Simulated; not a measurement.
# Simulated STM of Ti(0001)-(2x2)-Cl, fcc site, part 2 of 3

Aim: Tersoff-Hamann images and vacuum spectra of Ti(0001)-(2x2)-Cl, fcc site.

Plane-wave DFT, PBEsol, built-in PAW (the session's first sound run).

So far, work function, upper face (eV): step 2 (relaxation) 4.17.

### 3. Band densities for the images

This step: plane-wave DFT, PBEsol, built-in PAW; Tersoff-Hamann images.

In the Tersoff-Hamann model the current follows the density of the states between the Fermi level and the bias, at the tip's place. That density is a faint tail, so the mesh is dense, empty bands are added and converged tightly, and narrow windows give the spectrum.

File input.yaml:

```yaml
crystal:
  lattice:
    - [5.9, 0.0, 0.0]
    - [2.95, 5.1095498823, 0.0]
    - [0.0, 0.0, 26.0855749784]
  atoms:
    - { symbol: Ti, position: [0.3333333333, 0.3333333333, 0.3258505901] }
    - { symbol: Ti, position: [0.3333333333, 0.8333333333, 0.3258505901] }
    - { symbol: Ti, position: [0.8333333333, 0.3333333333, 0.3258505901] }
    - { symbol: Ti, position: [0.8333333333, 0.8333333333, 0.3258505901] }
    - { symbol: Ti, position: [0.0, 0.0, 0.4156435121] }
    - { symbol: Ti, position: [0.0, 0.5, 0.4156435121] }
    - { symbol: Ti, position: [0.5, 0.0, 0.4156435121] }
    - { symbol: Ti, position: [0.5, 0.5, 0.4156435121] }
    - { symbol: Ti, position: [0.3307719865, 0.3307719865, 0.505896251] }
    - { symbol: Ti, position: [0.3307719865, 0.8384560271, 0.505896251] }
    - { symbol: Ti, position: [0.8384560271, 0.3307719865, 0.505896251] }
    - { symbol: Ti, position: [0.8333333333, 0.8333333333, 0.5030942248] }
    - { symbol: Ti, position: [-0.0077449602, -0.0077449602, 0.5878937705] }
    - { symbol: Ti, position: [-0.0077449602, 0.5154899204, 0.5878937705] }
    - { symbol: Ti, position: [0.5154899204, -0.0077449602, 0.5878937705] }
    - { symbol: Ti, position: [0.5, 0.5, 0.5852616595] }
    - { symbol: Cl, position: [0.1666666667, 0.1666666667, 0.6534707654] }
kpoints:
  mp_grid: { grid: [12, 12, 1] }
hamiltonian:
  xc: pbesol
scf:
  occupations: { method: fermi_dirac, width: 0.05 }
  convergence: { dr2_threshold: 1.0e-09 }
  n_extra_bands: 33
efield:
  axis: 3
  dipole_correction: true
  ramp_position: 0.97
  ramp_width: 0.06
output:
  band_densities:
    - { e_range: [-0.1, 0] }
    - { e_range: [-0.5, 0] }
    - { e_range: [-1.0, 0] }
    - { e_range: [0, 0.1] }
    - { e_range: [0, 0.5] }
    - { e_range: [0, 1.0] }
    - { e_range: [-2.0, -1.8] }
    - { e_range: [-1.8, -1.6] }
    - { e_range: [-1.6, -1.4] }
    - { e_range: [-1.4, -1.2] }
    - { e_range: [-1.2, -1.0] }
    - { e_range: [-1.0, -0.8] }
    - { e_range: [-0.8, -0.6] }
    - { e_range: [-0.6, -0.4] }
    - { e_range: [-0.4, -0.2] }
    - { e_range: [-0.2, 0.0] }
    - { e_range: [0.0, 0.2] }
    - { e_range: [0.2, 0.4] }
    - { e_range: [0.4, 0.6] }
    - { e_range: [0.6, 0.8] }
    - { e_range: [0.8, 1.0] }
    - { e_range: [1.0, 1.2] }
    - { e_range: [1.2, 1.4] }
    - { e_range: [1.4, 1.6] }
    - { e_range: [1.6, 1.8] }
    - { e_range: [1.8, 2.0] }
  band_residual_tolerance: 0.0001
  dos: { projected: true, e_range: [-5, 4] }
  write_potential: true
  write_density: true
  volumetric_format: npy
```

Launch:

```console
$ dft run input.yaml --threads 4 --pin off --max-ram 12288MiB --backend cpu --events-out ev --progress --plain --runs-dir out
```

Numbers of over 12 decimals in the logs are rounded to 6 here.

What it wrote:

```text
[...]
Crystal: 17 atoms, lattice volume = 786.385 Å³
Basis set: ecut = 420 eV, 15267 PW (Γ)
Bands: 133, of which v1, the nominal top of the filled ones, is band 100 counted from 1 (99 counted from 0)
Symmetry: 6 space group operations
[...]
k-points: 19 of 144 (time reversal used)
[...]
SCF iter   1: F=—  HF=-40638.542146 eV  |F-HF|=—  |Δ(HF+E_count)|=         —  Δρ=9.30e-3  dr2=9.07e0  ethr=1.77e-3  p=0.069 e·Å  D=1.60e-2 V/Å  ΔV_dip=-0.42 eV  dr2_dipole=3.75e0  V_vac-E_F(+/−)=3.76/4.18 eV  ⟨swp⟩=9.2  Hψ=11979  notcnv=0  defer=5
[...]
SCF iter  12: F=-40638.428917 eV  HF=-40638.428917 eV  |F-HF|=2.84e-10  |Δ(HF+E_count)|=  3.42e-10  Δρ=1.93e-7  dr2=3.82e-10  ethr=1.00e-12  p=0.061 e·Å  D=1.40e-2 V/Å  ΔV_dip=-0.37 eV  dr2_dipole=7.06e-12  V_vac-E_F(+/−)=4.17/4.54 eV  ⟨swp⟩=18.7  Hψ=8500  notcnv=0
SCF 1 converged in 12 iterations: F = -40638.428917 eV  dr2 = 3.82e-10
[...]
NSCF: frozen V_eff on 19 k-points
efield: sawtooth ramp at fractional position 0.9700 (kept from the solve that this one continues, or follows in the run), width 0.0600; the density the first Hamiltonian is built on has a dipole p = 0.061 e·Å; the dipole correction subtracts the counter field D = 1.40e-2 V/Å, which shifts the + side's vacuum level by -0.37 eV against the − side's; the planar-averaged density in the ramp window peaks in size at 5.9e-6 e/Å³
WARN: The output density's exchange-correlation potential varies sharply where the density is thin. Do not read a vacuum level from v_tot or v_xc, or from such a field of the output density. On a cell that repeats whose density bears no net charge and no dipole along the vacuum's axis use v_es (v_loc + v_h of the components); under efield.dipole_correction with no amplitude use v_es + v_field, which holds any externa [...]
SCF converged after 12 iterations
Free energy (F): -40638.428917 eV
[...]
Internal energy: -40638.170326 eV  (E = F + TS)
E sigma→0 (E₀):  -40638.299621 eV
Entropy (-TS):   -0.258591 eV (-15.211 meV/atom)
Fermi energy:    2.265279 eV
Dipole field:    D = 0.014051 V/Å  (p = 0.061065 e·Å, saw-weighted, corrected)
Work function:   Φ+ = 4.1695 eV   Φ− = 4.5361 eV
[...]
--- Band table (eV; the first three rows and the last of 19) ---
  k-point 0: bands = [... 96 lower, 2.3423, 2.5004, 2.6394, 2.6394, 2.6903, 2.8824, 2.8824, 2.9147, ... 29 higher]
  k-point 1: bands = [... 96 lower, 2.3476, 2.4864, 2.6026, 2.6072, 2.6527, 2.7967, 2.8710, 2.8713, ... 29 higher]
  k-point 2: bands = [... 96 lower, 2.3424, 2.4373, 2.5106, 2.5170, 2.5771, 2.6273, 2.7717, 2.8132, ... 29 higher]
  k-point 18: bands = [... 96 lower, 1.7521, 1.9202, 1.9202, 1.9279, 1.9709, 2.1620, 2.2235, 2.2263, ... 29 higher]
--- Band densities, each state counted as filled ---
  window                                       electrons  max residual (eV)  cut levels
  e_range: [-0.1, 0]                            3.347222             4.9e-6           0
  e_range: [-0.5, 0]                           10.916667             4.9e-6           0
  e_range: [-1, 0]                             25.847222             4.9e-6           0
  e_range: [0, 0.1]                             3.166667             1.4e-5           0
  e_range: [0, 0.5]                            15.750000             2.4e-5           0
  e_range: [0, 1]                              33.875000             3.5e-5           0
  e_range: [-2, -1.8]                           4.013889             7.0e-7           0
  e_range: [-1.8, -1.6]                         4.972222             7.5e-7           0
  e_range: [-1.6, -1.4]                         2.583333             6.8e-7           0
  e_range: [-1.4, -1.2]                         3.944444             7.2e-7           0
  e_range: [-1.2, -1]                           3.902778             8.4e-7           0
  e_range: [-1, -0.8]                           4.861111             9.6e-7           0
  e_range: [-0.8, -0.6]                         8.277778             1.1e-6           0
  e_range: [-0.6, -0.4]                         3.000000             1.6e-6           0
  e_range: [-0.4, -0.2]                         3.861111             2.5e-6           0
  e_range: [-0.2, 0]                            5.847222             4.9e-6           0
  e_range: [0, 0.2]                             6.319444             1.5e-5           0
  e_range: [0.2, 0.4]                           6.722222             2.4e-5           0
  e_range: [0.4, 0.6]                           5.444444             3.0e-5           0
  e_range: [0.6, 0.8]                           7.222222             3.5e-5           0
  e_range: [0.8, 1]                             8.166667             3.4e-5           0
  e_range: [1, 1.2]                             7.125000             3.3e-5           0
  e_range: [1.2, 1.4]                           6.833333             2.9e-6           0
  e_range: [1.4, 1.6]                           4.263889             2.6e-6           0
  e_range: [1.6, 1.8]                           3.458333             3.2e-6           0
  e_range: [1.8, 2]                             5.611111             4.0e-6           0
```

Wall time 3.4 min (4 threads of Arm Neoverse V1, shared host); peak memory 3.7 GiB.

Numbers from this step:

```yaml
energy_at_zero_smearing: -40638.2996 eV
work_function_upper_face: 4.170 eV
work_function_lower_face: 4.536 eV
dipole_along_the_normal: 0.06107 e·Å
decay_constant_at_minus_0p1_v: 1.128 Å⁻¹
decay_constant_at_minus_0p5_v: 1.153 Å⁻¹
decay_constant_at_minus_1_v: 1.181 Å⁻¹
decay_constant_at_plus_0p1_v: 1.124 Å⁻¹
decay_constant_at_plus_0p5_v: 1.106 Å⁻¹
decay_constant_at_plus_1_v: 1.081 Å⁻¹
step_between_the_vacuum_levels: -0.3665 eV
```

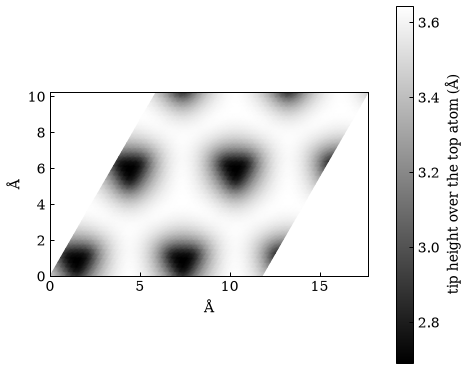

Tip height over the top atom over a1 and a2. Constant current at the density 1.062e-06 e/Å^3, sample bias +0.1 V. The cell is repeated, with its origin at the lower left corner.

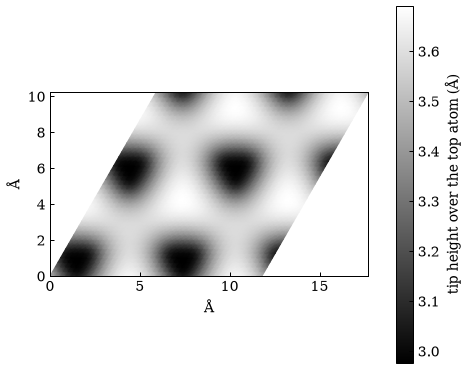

Tip height over the top atom over a1 and a2. Constant current at the density 4.277e-06 e/Å^3, sample bias +0.5 V. The cell is repeated, with its origin at the lower left corner.

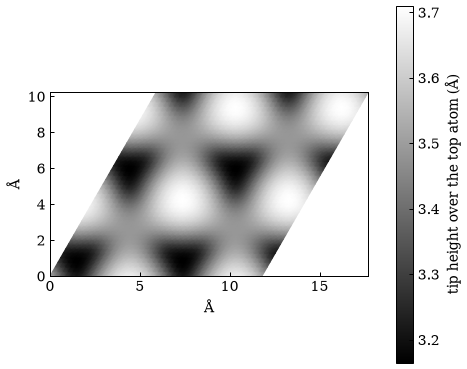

Tip height over the top atom over a1 and a2. Constant current at the density 8.552e-06 e/Å^3, sample bias +1 V. The cell is repeated, with its origin at the lower left corner.

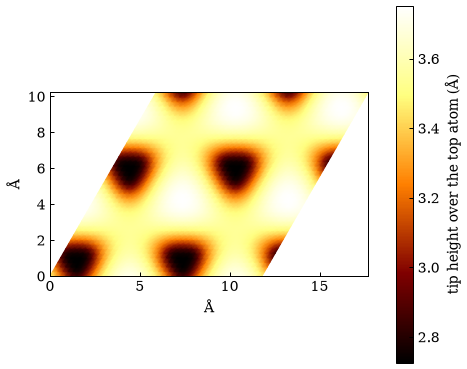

Tip height over the top atom over a1 and a2. Constant current at the density 3.966e-06 e/Å^3, sample bias -0.5 V. The cell is repeated, with its origin at the lower left corner.

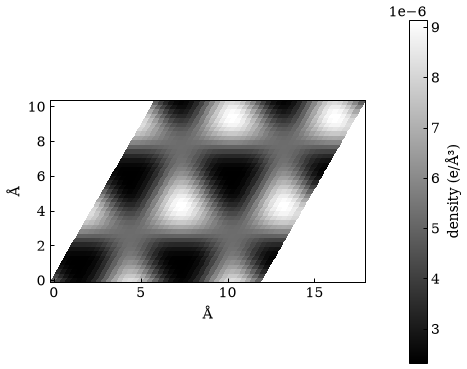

Density over a1 and a2. Constant height 3.5 Å over the top atom, sample bias -1 V. The cell is repeated, with its origin at the lower left corner.

The local density of states 4 A over the top atom by energy, zero at the Fermi level; values in e/(Å³ eV):

```tsv
energy (eV)	mean over the cell	over Cl (atom 17)	over Ti (atom 13)
-1.90	5.2e-7	1.5e-6	6.2e-7
-1.70	4.7e-7	1.6e-6	5.7e-7
-1.50	2.2e-7	7.0e-7	2.6e-7
-1.30	2.0e-7	6.4e-7	2.2e-7
-1.10	2.6e-7	9.4e-7	2.9e-7
-0.90	3.5e-7	3.5e-7	3.3e-7
-0.70	7.9e-7	1.6e-6	8.3e-7
-0.50	1.1e-6	2.3e-7	1.2e-6
-0.30	2.6e-6	5.2e-7	2.5e-6
-0.10	2.9e-6	6.0e-7	2.8e-6
-0.05	3.4e-6	7.1e-7	3.2e-6
0.05	3.4e-6	9.0e-7	3.1e-6
0.10	2.6e-6	7.5e-7	2.4e-6
0.30	3.7e-6	1.3e-6	3.4e-6
0.50	2.3e-6	8.9e-7	2.6e-6
0.70	3.0e-6	1.1e-6	3.5e-6
0.90	2.8e-6	2.6e-6	2.9e-6
1.10	3.7e-6	3.5e-6	3.1e-6
1.30	4.4e-6	3.2e-6	4.2e-6
1.50	4.4e-6	9.4e-6	4.7e-6
1.70	7.1e-6	1.9e-5	7.8e-6
```

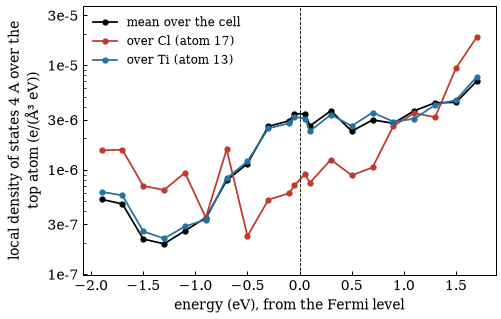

Local density of states 4 A over the top atom against energy.

States from -0.1 to 0 eV. Planar mean of the window's density against height over the top atom:

```tsv
height over the top atom (Å)	planar mean of the window's density (e/Å³)
1.50	1.1e-4
1.75	6.1e-5
2.00	3.3e-5
2.25	1.9e-5
2.50	1.0e-5
2.75	5.9e-6
3.00	3.3e-6
3.25	1.9e-6
3.50	1.1e-6
3.75	6.0e-7
4.00	3.4e-7
4.25	2.0e-7
4.50	1.1e-7
4.75	6.4e-8
5.00	3.6e-8
5.25	2.1e-8
5.50	1.2e-8
5.75	6.8e-9
6.00	3.8e-9
6.25	2.1e-9
6.50	1.2e-9
6.75	6.0e-10
7.00	2.9e-10
7.25	1.3e-10
```

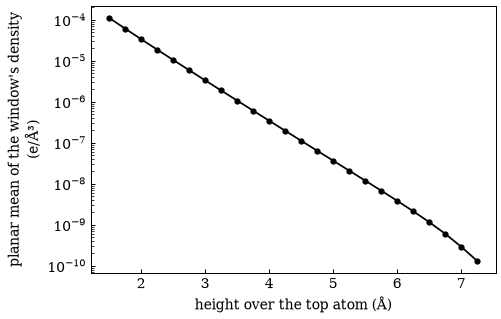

Planar mean of the window's density, plotted against height over the top atom.

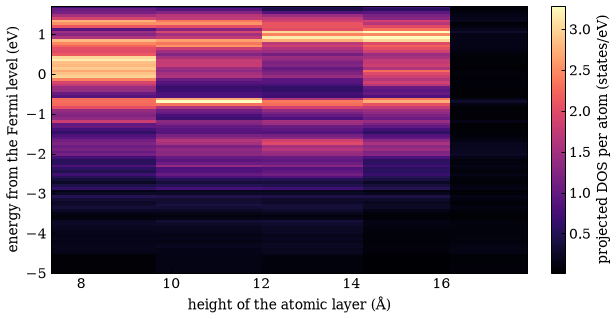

Projected DOS per atom over height of the atomic layer and energy from the Fermi level. Layers: Ti4 Ti4 Ti4 Ti4 Cl from below.

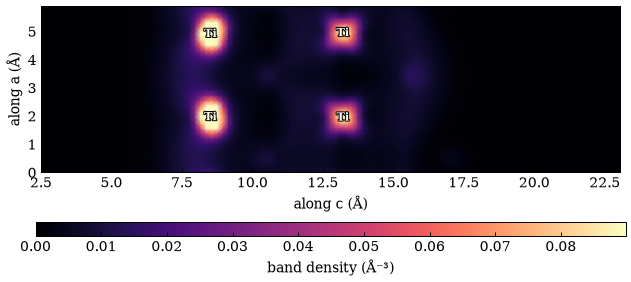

Band density in the ca plane at fractional y = 0.331, with atoms of Ti within 0.2 Å of it. The far vacuum is left out of the map.

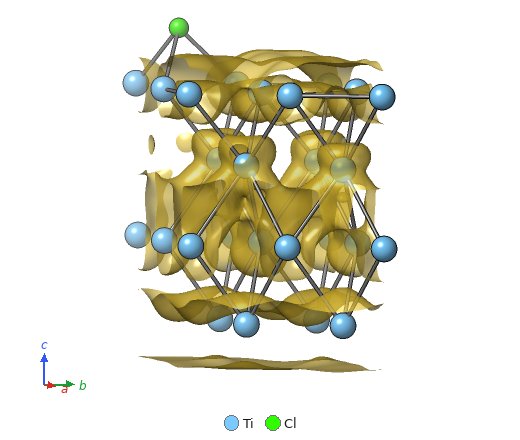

Surface of band density = 0.0082 Å⁻³, which holds about 70 % of the integral of its size. Bonds to atoms that aren't drawn are left out.

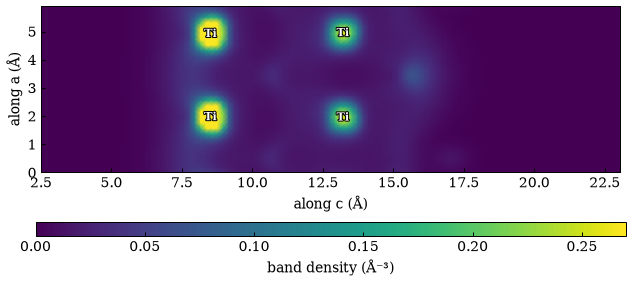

Band density in the ca plane at fractional y = 0.331, with atoms of Ti within 0.2 Å of it. The far vacuum is left out of the map.

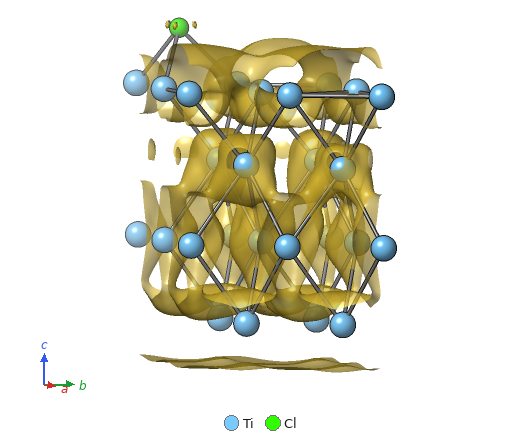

Surface of band density = 0.025 Å⁻³, which holds about 70 % of the integral of its size. Bonds to atoms that aren't drawn are left out.

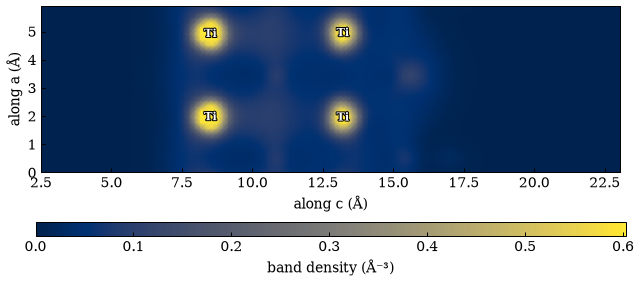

Band density in the ca plane at fractional y = 0.331, with atoms of Ti within 0.2 Å of it. The far vacuum is left out of the map.

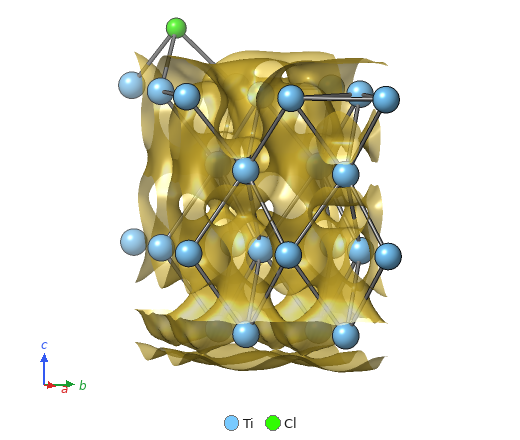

Surface of band density = 0.063 Å⁻³, which holds about 70 % of the integral of its size. Bonds to atoms that aren't drawn are left out.

By hand: a state at energy E under a flat barrier decays with κ = 0.512 √(barrier in eV) Å⁻¹. For the window at +0.1 V the mean barrier is 4.17 − (+0.05) = 4.12 eV, so κ = 1.04 Å⁻¹ for states at the zone centre; the fit gives 1.12 Å⁻¹. It is larger, as for states with momentum along the surface, which decay faster.

Over the biases and setpoints the corrugation runs from 0.54 to 1.0 Å.

### 4. Another functional: hamiltonian.xc = "r2scan"

This step: plane-wave DFT, r2SCAN, built-in PAW; Tersoff-Hamann images, but for the change named below.

The geometry is kept and the functional is r2SCAN; other changes against the main runs: but for the change named below files and cutoff 420 → 500.

input.yaml, the sections that differ from step 3:

```yaml
hamiltonian:
  xc: r2scan
output:
  band_densities: [{ e_range: [-0.5, 0] }, { e_range: [0, 0.5] }]
  write_potential: true
  write_density: true
  volumetric_format: npy
# crystal, kpoints, scf, efield: as in step 3
```

What it wrote:

```text
[...]
Crystal: 17 atoms, lattice volume = 786.385 Å³
Basis set: ecut = 500 eV, 20015 PW (Γ), exchange–correlation on 180×180×768 points (64 copies of the dense FFT grid, shifted against one another)
Bands: 133, of which v1, the nominal top of the filled ones, is band 100 counted from 1 (99 counted from 0)
Symmetry: 6 space group operations
[...]
k-points: 19 of 144 (time reversal used)
[...]
SCF iter   1: F=—  HF=-41148.753605 eV  |F-HF|=—  |Δ(HF+E_count)|=         —  Δρ=1.23e-2  dr2=6.47e0  dr2_τ=1.54e-1  ethr=1.77e-3  p=0.069 e·Å  D=1.60e-2 V/Å  ΔV_dip=-0.42 eV  dr2_dipole=2.07e0  V_vac-E_F(+/−)=3.54/3.96 eV  ⟨swp⟩=9.4  Hψ=12043  notcnv=0  defer=19
[...]
SCF iter  14: F=-41149.011856 eV  HF=-41149.011856 eV  |F-HF|=1.16e-10  |Δ(HF+E_count)|=  7.79e-10  Δρ=1.07e-7  dr2=3.55e-10  dr2_τ=3.27e-12  ethr=1.00e-12  p=0.080 e·Å  D=1.84e-2 V/Å  ΔV_dip=-0.48 eV  dr2_dipole=4.44e-11  V_vac-E_F(+/−)=4.12/4.60 eV  ⟨swp⟩=2.0  Hψ=4182  notcnv=0
SCF 1 converged in 14 iterations: F = -41149.011856 eV  dr2 = 3.55e-10
[...]
SCF converged after 14 iterations
Free energy (F): -41149.011856 eV
[...]
Internal energy: -41148.778649 eV  (E = F + TS)
E sigma→0 (E₀):  -41148.895252 eV
Entropy (-TS):   -0.233208 eV (-13.718 meV/atom)
Fermi energy:    2.328988 eV
Dipole field:    D = 0.018425 V/Å  (p = 0.080073 e·Å, saw-weighted, corrected)
Work function:   Φ+ = 4.1154 eV   Φ− = 4.5961 eV
[...]
--- Band table (eV; the first three rows and the last of 19) ---
  k-point 0: bands = [... 96 lower, 2.4444, 2.5731, 2.7140, 2.7140, 2.7209, 2.9301, 3.0516, 3.0516, ... 29 higher]
  k-point 1: bands = [... 96 lower, 2.4457, 2.5580, 2.6805, 2.6845, 2.6983, 2.8556, 3.0198, 3.0363, ... 29 higher]
  k-point 2: bands = [... 96 lower, 2.4344, 2.5105, 2.5952, 2.6012, 2.6145, 2.7326, 2.8983, 2.9521, ... 29 higher]
  k-point 18: bands = [... 96 lower, 1.7624, 1.9492, 1.9533, 1.9701, 2.0050, 2.1864, 2.2622, 2.2660, ... 29 higher]
--- Band densities, each state counted as filled ---
  window                                       electrons  max residual (eV)  cut levels
  e_range: [-0.5, 0]                           10.458333             4.8e-6           0
  e_range: [0, 0.5]                            14.805556             3.0e-5           0
```

Elapsed: 3.2 min, on 4 threads; peak memory 5.4 GiB; 13 min of CPU time.

Numbers from this step:

```yaml
energy_at_zero_smearing: -41148.8953 eV
work_function_upper_face: 4.115 eV
work_function_lower_face: 4.596 eV
dipole_along_the_normal: 0.08007 e·Å
decay_constant_at_minus_0p5_v: 1.169 Å⁻¹
decay_constant_at_plus_0p5_v: 1.107 Å⁻¹
step_between_the_vacuum_levels: -0.4806 eV
```

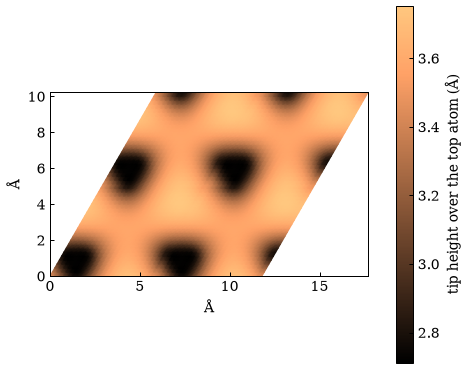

Tip height over the top atom over a1 and a2. Constant current at the density 3.637e-06 e/Å^3, sample bias -0.5 V. The cell is repeated, with its origin at the lower left corner.

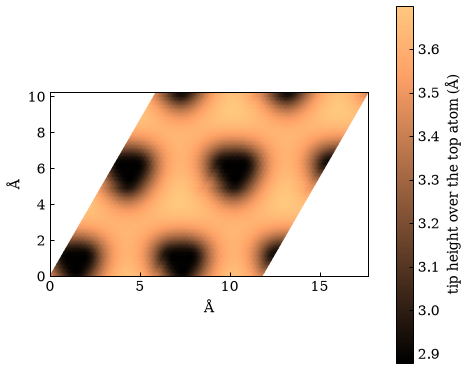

Tip height over the top atom over a1 and a2. Constant current at the density 4.056e-06 e/Å^3, sample bias +0.5 V. The cell is repeated, with its origin at the lower left corner.

The work function comes to 4.12 eV, -0.05 eV from the first level.

(Part 2 of 3 ends here.)

[Logs are printed without paths, hosts, clocks, repeated set-up lines and the standing remarks that a program may print on its own settings, such as how far it seeks lower states.]

[Hosts, paths, dates, database ids (printed as entryN), source tags and the programs' standing remarks are cut or masked in the printed files.]
